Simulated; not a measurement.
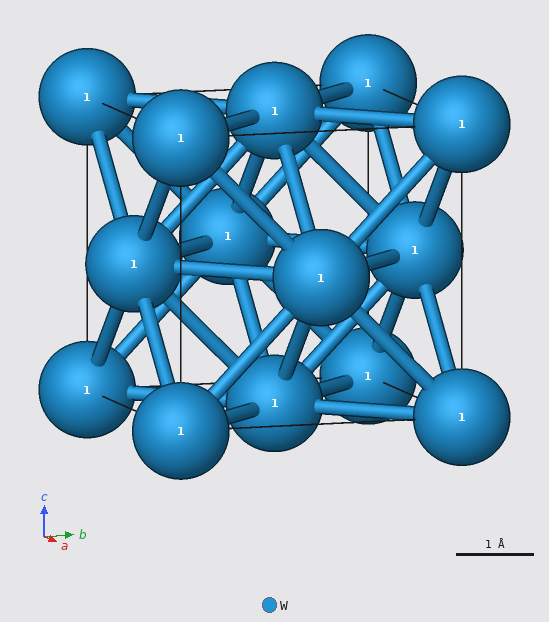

**Figure 1.** The structure as given in the input (ball-and-stick view of the cell 4 times as large as that of the calculation, set on its symmetry axes, seen slightly off an axis; atoms are numbered from 1 in the order of the input). An atom can appear more than once, as a periodic image. Near neighbours in the periodic cell (some may lie outside the picture): W has 12 W at 2.75 Å.

**Single-point calculation of W**

W (Fm-3m, 1 atom in the cell), computed with DFT, PBEsol, PAW with the program's default frozen-core files, scalar-relativistic, no spin polarisation.

Its volume is 0.92 times that of the source entry. It belongs to a series of runs on one base structure; here: volume scaled by 0.917, to set the pressure. Figures and captions count atoms from 1; the log counts them from 0 in places.

The input
```yaml
crystal:
  lattice:
    - [0.0, 1.9426592704, 1.9426592704]
    - [1.9426592704, 0.0, 1.9426592704]
    - [1.9426592704, 1.9426592704, 0.0]
  atoms:
    - { symbol: W, position: [0.0, 0.0, 0.0] }
kpoints:
  mp_grid: { grid: [17, 17, 17] }
scf:
  occupations: { method: fermi_dirac, width: 0.1 }
hamiltonian:
  xc: pbesol
  pseudopotentials: { kind: paw }
output:
  forces: true
  stress: true
  eigenvalues: true
```

Run on 1 thread of Arm Neoverse V2, 112 GiB of memory available, shared host.

Launch command:
```bash
dft run input.yaml --threads 1 --pin off --max-ram 3584MiB --backend cpu --events-out ev --progress --plain --runs-dir out
```

What the program printed
```
Engine: dft, aarch64-unknown-linux-gnu
Pseudopotentials: kind: paw
Pseudopotential: W, paw, valence charge 14, recommended cutoff 420 eV (normal), W.paw
Functional definition: PBEsol
  exchange = pbesol_x
  correlation = pbesol_c
Crystal: 1 atoms, lattice volume = 14.663 Å³
Basis set: ecut = 420 eV, 283 PW (Γ), exchange–correlation on 40×40×40 points (8 copies of the dense FFT grid, shifted against one another)
Bands: 11, of which v1, the nominal top of the filled ones, is band 7 counted from 1 (6 counted from 0)
Symmetry: 48 space group operations
Space group: Fm-3m (ITA 225), of the structure as read, at distance tolerance 2.4e-5 Å
k-points: 165 of 4913
Non-local potential: W, projectors of the file, l = 0: 3, l = 1: 2, l = 2: 2, l = 3: 1
PAW form: soft (Blöchl's): semilocal exchange-correlation on the pseudo side does not see the compensation charge
PAW frozen core: W, regenerated for the run's functional, and the local potential with it (the file was generated under x = pbe(κ = 0.804, μ = 0.2195149727645171), c = pbe(β = 0.06672455060314922))
PAW one-centre angular grid: W, 590 points (default); XC on 64 Gauss nodes
Initial density: superposition of atomic densities (neutral atoms: chi_scale 0, normalization atom), corrected by the library's trained network
Initial wavefunctions: pseudopotential atomic-orbital guess
Functional: x = pbesol(κ = 0.804, μ = 0.12345679012345678), c = pbesol(β = 0.046)
SCF iter   1: F=—  HF=-10255.971216 eV  |F-HF|=—  |Δ(HF+E_count)|=         —  Δρ=4.20e-3  dr2=1.91e-3  ethr=1.77e-3  ⟨swp⟩=5.0  Hψ=9791  notcnv=0
preconditioner: auto → none  [metal: Δε(μ)=0.032 eV  Ē_g=9.568 eV  σ=0.100 eV  W_gap=0.08  n_scr=0 (ndim 8)  ℏωp=23.8 eV  f_vac=0.000  D(μ)=1.11/eV (n_scr^D=14)]
SCF iter   2: F=—  HF=-10255.970394 eV  |F-HF|=—  |Δ(HF+E_count)|=   8.22e-4  Δρ=1.75e-3  dr2=2.04e-4  ethr=1.37e-5  ⟨swp⟩=1.7  Hψ=3400  notcnv=0
SCF iter   3: F=—  HF=-10255.970416 eV  |F-HF|=—  |Δ(HF+E_count)|=   2.17e-5  Δρ=4.06e-4  dr2=6.63e-6  ethr=1.46e-6  ⟨swp⟩=2.3  Hψ=2423  notcnv=0
SCF iter   4: F=—  HF=-10255.970418 eV  |F-HF|=—  |Δ(HF+E_count)|=   1.82e-6  Δρ=4.14e-5  dr2=1.79e-7  ethr=4.73e-8  ⟨swp⟩=2.3  Hψ=2916  notcnv=0
iter 5 did not close the SCF: its close was put off for the readings that it lacked (scf_convergence_deferred on its scf_iter line)
SCF iter   5: F=-10255.970417 eV  HF=-10255.970417 eV  |F-HF|=8.25e-9  |Δ(HF+E_count)|=   8.50e-8  Δρ=1.00e-5  dr2=1.02e-8  ethr=1.28e-9  ⟨swp⟩=2.0  Hψ=2984  notcnv=0
SCF iter   6: F=-10255.970417 eV  HF=-10255.970417 eV  |F-HF|=1.95e-10  |Δ(HF+E_count)|=   4.69e-9  Δρ=1.54e-6  dr2=2.39e-10  ethr=7.28e-11  ⟨swp⟩=2.0  Hψ=5756  notcnv=0
SCF 1 converged in 6 iterations: F = -10255.970417 eV  dr2 = 2.39e-10
  greatest PAW one-centre occupation: 1.000 electrons in one spin orbital (limit 2), on the W atom at site 0 (counted from 0), in its partial waves of l = 0
SCF converged after 6 iterations
Free energy (F): -10255.970417 eV
Harris-Foulkes:  -10255.970417 eV  (|F-HF|=1.95e-10)
Internal energy: -10255.934050 eV  (E = F + TS)
E sigma→0 (E₀):  -10255.952234 eV
Entropy (-TS):   -0.036368 eV (-36.368 meV/atom)
Fermi energy:    24.007699 eV
--- Per-component energies (eV) ---
  E_band       = -54.021898
  E_kinetic    = 455.072001
  E_local      = -548.752816  (includes V_loc(G=0)·N_el)
  E_nonlocal   = 4.193214
  E_hartree    = 201.830474
  E_xc         = -266.659251
  E_vxc        = -240.522923  (∫ρ·V_xc dr)
  E_paw        = -8436.596768  (= ΣΔE_a)
  E_vpaw       = -127.672669  (= ΣTr[D̂ρ^β])
  E_aug_tail   = -0.000067  (compensation charges beyond the density's cutoff)
  E_ewald      = -1665.242630
  E_core_change = 0.221792  (= ΣΔE_core)
  E_smearing   = -0.036368  (= −TS)
  E_closure    = 0.000000  (closes the sum)
  Σ components = -10255.970417   (vs F -10255.970417, Δ=0.00e0)
--- Forces (eV/Å), atoms counted from 1 ---
  atom   1  W     -0.00000000    -0.00000000    -0.00000000
  max |Σ_I F_I| component: 1.23e-31 eV/Å
--- Stress (GPa, compression-positive) ---
       30.685221      -0.000000       0.000000
       -0.000000      30.685221       0.000000
        0.000000       0.000000      30.685221
  P = ⅓ Tr σ = 30.6852 GPa (306.852 kbar)
--- Band table (eV; the first three rows and the last of 165) ---
  k-point 0: bands = ["-49.3606", "-12.8385", "-12.8385", "-12.8385", "14.4383", "23.2716", "23.2716", "23.2716", "26.9334", "26.9334", "36.9470"]
  k-point 1: bands = ["-49.3547", "-12.9005", "-12.8461", "-12.8461", "14.6143", "23.1337", "23.3549", "23.3549", "26.8500", "26.8500", "37.2988"]
  k-point 2: bands = ["-49.3376", "-13.0758", "-12.8678", "-12.8678", "15.1163", "22.7910", "23.5674", "23.5674", "26.6695", "26.6695", "38.2115"]
  k-point 164: bands = ["-49.1249", "-13.9907", "-13.8867", "-13.4545", "19.6940", "21.4552", "22.0351", "25.5138", "30.6105", "34.9349", "36.4736"]
```

Summary

| quantity | value |
| --- | --- |
| outcome | converged |
| space group (tolerance 0.01 Å) | Fm-3m (225) |
| electrons treated | 14 |
| free energy | −10255.9704 eV |
| Fermi energy | 24.008 eV |
| pressure | 30.69 GPa |
| largest force (length of the vector) | under 0.001 eV/Å |
| wall time | 1.4 s |
| peak memory | 0.28 GiB |

Notes

Spin–orbit coupling is left out, which matters for W. The cell is under a pressure of 31 GPa at this level, so it is not at its equilibrium volume.
